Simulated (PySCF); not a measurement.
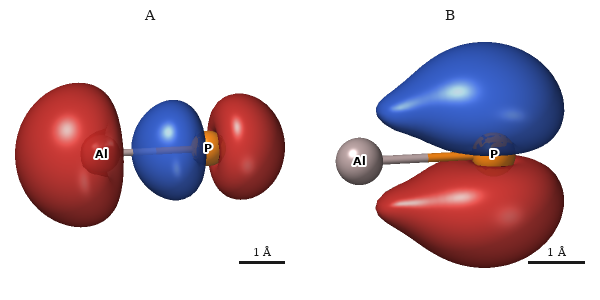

*AlP (charge +1, quartet). Two frontier α-spin orbitals, each drawn at the value that holds 80 % of its norm (red and blue are the two phases), in no order; of a degenerate pair one member is drawn.*

Level of theory: PBE0/def2-SVPD, non-relativistic Hamiltonian with scalar-relativistic core potentials where named, at a bond length of 2.494 Å (PySCF).

> Name the orbitals and rank them from lowest to highest energy.

Orbital B: π, occupied in this spin, −13.44 eV; mainly on P (95 %).
Orbital A: σ, occupied in this spin, −12.86 eV; shared between the atoms (Al 60 %, P 40 %).
